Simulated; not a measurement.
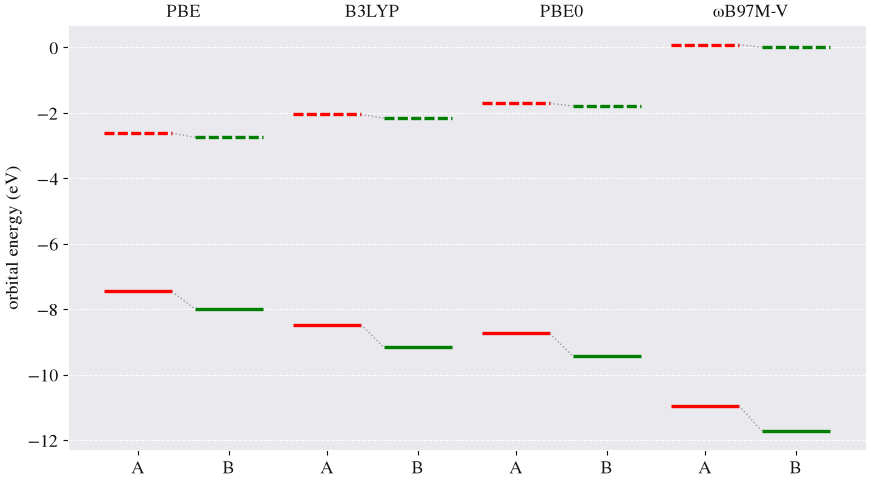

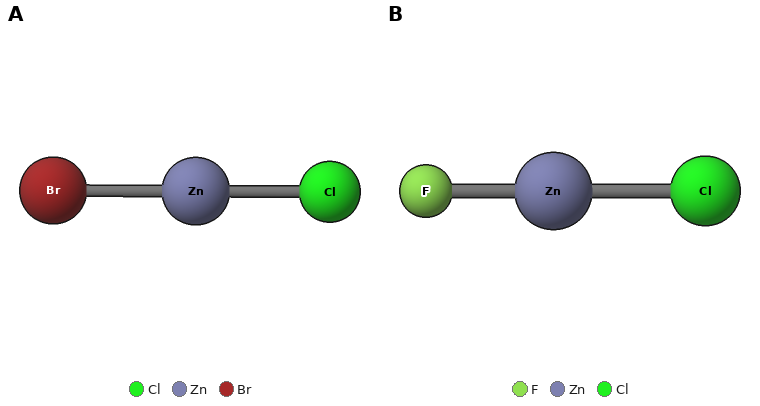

One change: A, ZnBrCl (SMILES [Cl][Zn][Br]), becomes B, ZnClF (SMILES [F][Zn][Cl]). Br on Zn is replaced by F. HOMO (solid) and LUMO (dashed) computed in def2-TZVPP at PBE0-D4/def2-TZVP geometries, both minima by their frequencies, gas phase. Empty levels above zero depend strongly on the basis.

Q: What does the change do to HOMO and LUMO?

A: PBE: the HOMO falls by 0.52 eV, the LUMO falls by 0.13 eV, and the separation goes from 4.84 to 5.24 eV. B3LYP: the HOMO falls by 0.69 eV, the LUMO falls by 0.12 eV, and the separation goes from 6.43 to 6.99 eV. PBE0: the HOMO falls by 0.68 eV, the LUMO falls by 0.07 eV, and the separation goes from 7.03 to 7.64 eV. ωB97M-V: the HOMO falls by 0.76 eV, the LUMO falls by 0.08 eV, and the separation goes from 11.04 to 11.72 eV.

Q: Do the functionals agree on the effect?

A: They agree on the direction for both levels; the HOMO shift lies between −0.76 and −0.52 eV and the LUMO shift between −0.13 and −0.07 eV, while the separations themselves differ by up to 6.5 eV between functionals.
